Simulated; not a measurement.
# Cl$_{2}$H$_{2}$O$_{2}$Si···H$_{3}$Si···H$_{3}$O: what the fields show

Input

```
crystal:
  periodic: [false, false, false]
  atoms:
    - {symbol: Si, position_ang: [-0.850622, 0.662208, -0.475295]}
    - {symbol: Si, position_ang: [0.813745, -1.267223, -0.898042]}
    - {symbol: Cl, position_ang: [-1.817936, -0.549585, -1.964832]}
    - {symbol: Cl, position_ang: [-2.565739, 0.852717, 0.702670]}
    - {symbol: O, position_ang: [-0.520444, 1.868509, -1.538363]}
    - {symbol: H, position_ang: [0.230647, 0.150968, 1.833307]}
    - {symbol: O, position_ang: [0.189700, 1.293312, 0.833043]}
    - {symbol: H, position_ang: [0.024577, -0.918868, 0.719504]}
    - {symbol: O, position_ang: [0.108332, -0.861163, 1.973872]}
    - {symbol: H, position_ang: [2.074675, -1.460798, -0.104505]}
    - {symbol: H, position_ang: [0.253564, -2.601288, -1.201560]}
    - {symbol: H, position_ang: [1.200583, -0.500992, -2.105542]}
    - {symbol: H, position_ang: [0.116491, 2.506639, -1.209173]}
    - {symbol: H, position_ang: [-0.220395, 2.071115, 1.228220]}
    - {symbol: H, position_ang: [0.962921, -1.245550, 2.206595]}
basis:
  gaussian: {orbitals: def2-TZVPP}
hamiltonian: {xc: pbe0, dispersion: d4}
output: {orbitals: {seedname: orbitals}}
```

Run with:

```sh
dft run in.yaml --threads 4 --pin off --events-out ev --progress --plain --max-ram 66560MiB --backend cuda --devices 0, --max-vram 37GiB
```

A transition-state structure; geometry: PBE0-D4/def2-TZVP.

Level of theory: RKS PBE0-D4/def2-TZVPP.

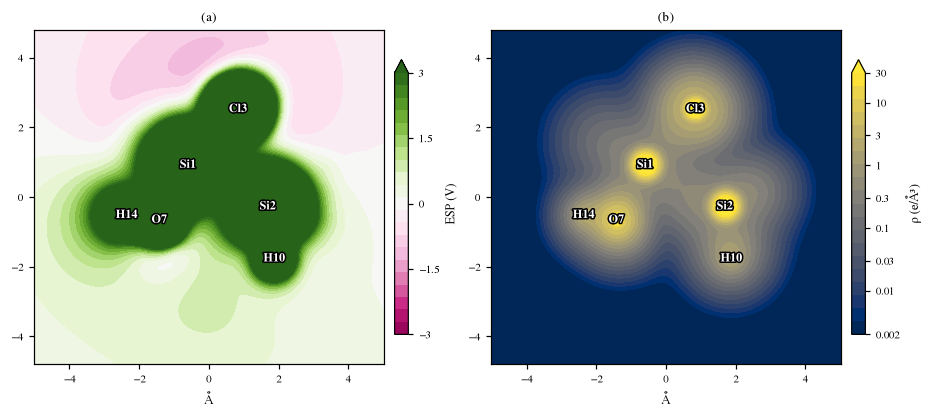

Figure 1. (a) electrostatic potential; (b) total electron density on the plane of atoms Si1, O7 and H14.

Interpret the plot.

Answer.
- The section cuts through Si, Cl, O and H sites.
- O–H (0.96 Å): ρ at the midpoint is about 3.8 e/Å³.
- Si–O (1.79 Å): the density is about 0.9 e/Å³ at the midpoint.
- Si–Cl (2.15 Å): the density is about 0.78 e/Å³ at the midpoint.
- Outside the dense part of the complex the potential is most negative (−1.1 V) near Cl3.

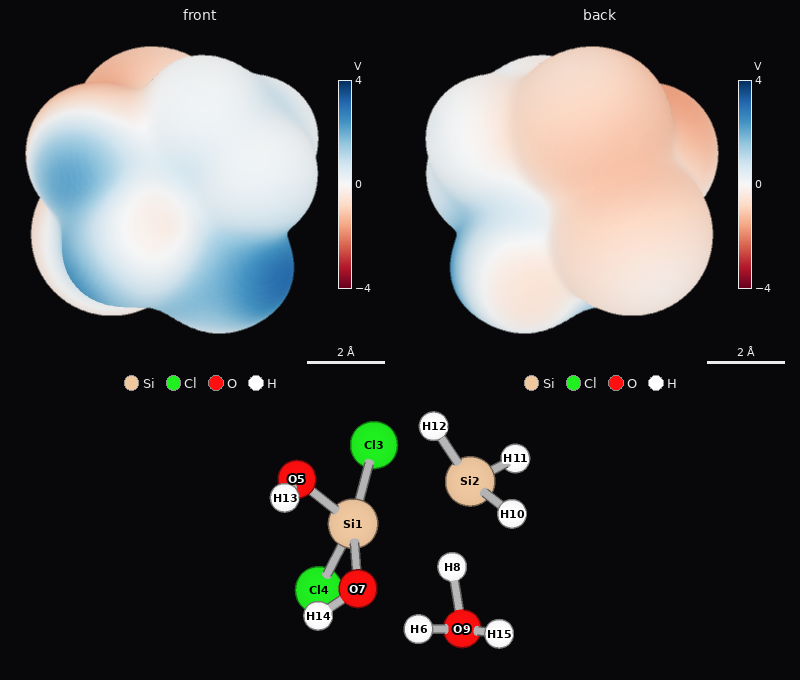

Figure 2. The molecular electrostatic potential painted on the density surface at 0.001 e/bohr³, seen from the front and from behind; the colour scale runs from red (negative) to blue (positive). The bare structure is drawn below in the same view.

Describe the electrostatic potential map.

Answer. The most negative region (about −1.5 V) lies over O5, the most positive (about +2.9 V) over H15. O5 is a likely acceptor of a hydrogen bond.

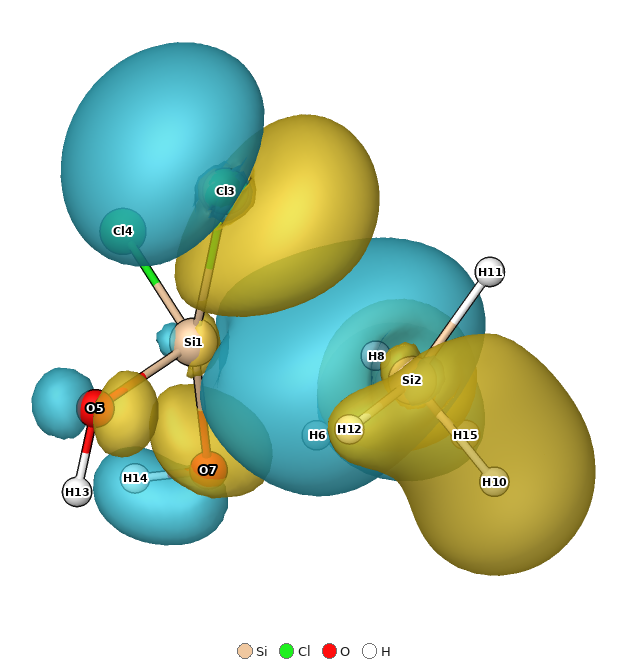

Figure 3. One frontier orbital at ±0.06 Å⁻³ᐟ² (yellow and cyan are the two phases), seen from one side.

Which orbital is it: HOMO or LUMO?

Answer. The HOMO, at −7.59 eV. It lies mainly on Cl3 (about 35 %), Si2 (about 20 %), Si1 (about 10 %), O9 (about 10 %) and H8 (about 5 %).

The PBE0-D4/def2-TZVPP run behind this (15 atoms in its input) took 3.6 s on one NVIDIA H100 GPU, with 4 threads of AMD EPYC 7R13. The host and GPU were shared, and the program was a development build.
